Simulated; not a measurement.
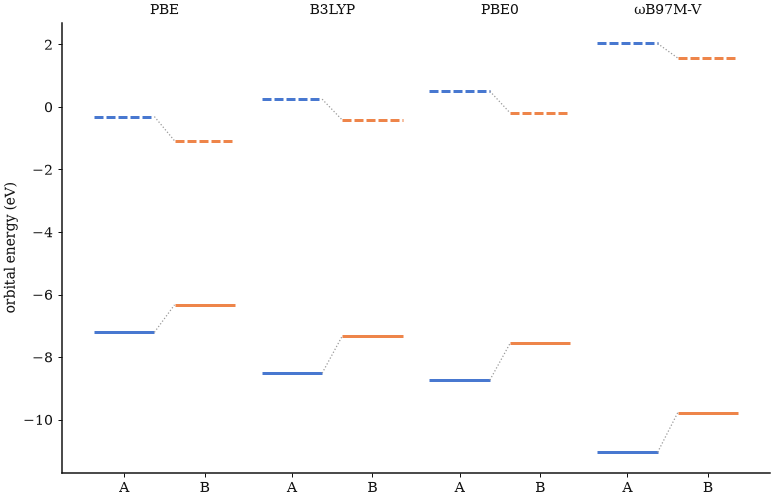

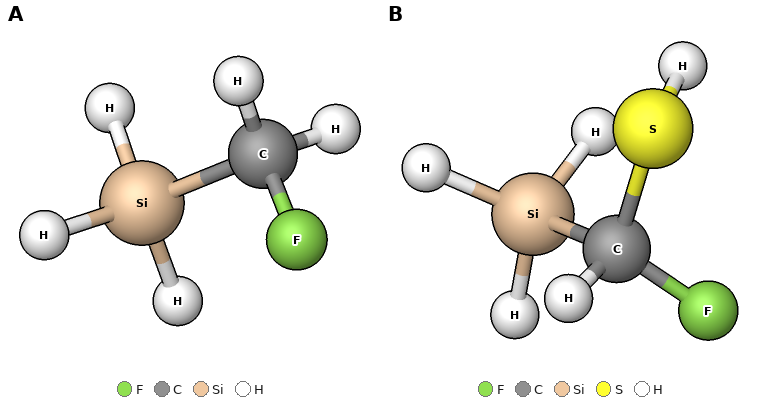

One change: A, CH₅FSi (SMILES FC[SiH3]), becomes B, CH₅FSSi (SMILES F[C@H]([SiH3])S). H on C is replaced by SH. HOMO (solid) and LUMO (dashed) computed in def2-TZVPP at PBE0-D4/def2-TZVP geometries, both minima by their frequencies, gas phase. Empty levels above zero depend strongly on the basis.

What does the change do to HOMO and LUMO?

PBE: the HOMO rises by 0.88 eV, the LUMO falls by 0.77 eV, and the separation goes from 6.90 to 5.25 eV. B3LYP: the HOMO rises by 1.19 eV, the LUMO falls by 0.67 eV, and the separation goes from 8.76 to 6.91 eV. PBE0: the HOMO rises by 1.17 eV, the LUMO falls by 0.69 eV, and the separation goes from 9.24 to 7.38 eV. ωB97M-V: the HOMO rises by 1.27 eV, the LUMO falls by 0.47 eV, and the separation goes from 13.08 to 11.34 eV.

Do the functionals agree on the effect?

They agree on the direction for both levels; the HOMO shift lies between 0.88 and 1.27 eV and the LUMO shift between −0.77 and −0.47 eV, while the separations themselves differ by up to 6.2 eV between functionals.
